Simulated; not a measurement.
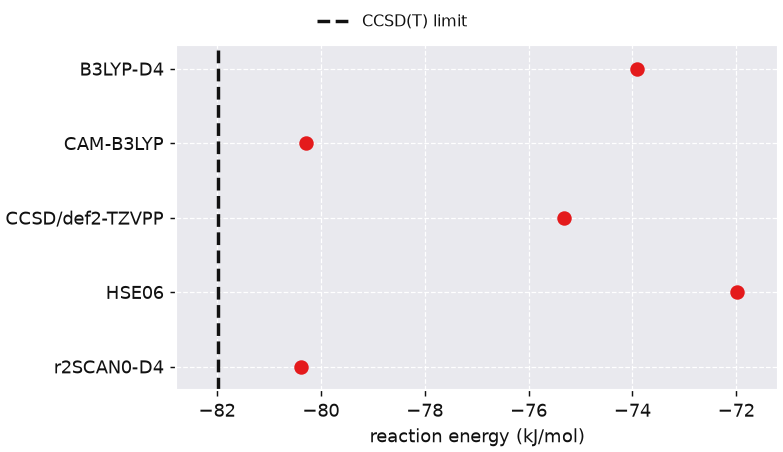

Electronic reaction energy of CH₃K ([CH3][K]) + NH₃ (N) → KNH₂ ([NH2][K]) + CH₄ (C) (SMILES in brackets) at several levels (functionals in def2-TZVPP unless a basis is named), isolated molecules at PBE0-D4 triple-zeta geometries, minima by their frequencies, no zero-point or thermal terms. The line is frozen-core CCSD(T) at the basis limit (MP2 extrapolated from triple and quadruple zeta, plus CCSD(T) less MP2 in a smaller set). No dispersion term is added to CAM-B3LYP and HSE06. The distance of CCSD/def2-TZVPP to the limit includes basis error. The limit lies 8.3 kJ/mol from CCSD(T)/def2-TZVPP, so the line itself is uncertain by a part of that.

### What range do the values span, the line included?

From −82.0 kJ/mol (CCSD(T) limit) to −72.0 kJ/mol (HSE06).

### What do zero-point energy and temperature add?

Zero-point change 0.3 kJ/mol; at 298.15 K and 1 bar the CCSD(T) limit plus thermal terms gives an enthalpy of reaction of −81.8 and a free energy of −79.5 kJ/mol (harmonic PBE0-D4 modes, ideal gas).

Caveats: no scalar relativity up to krypton; outer-core shells are correlated without core-valence functions, which makes the correlated values less sure.
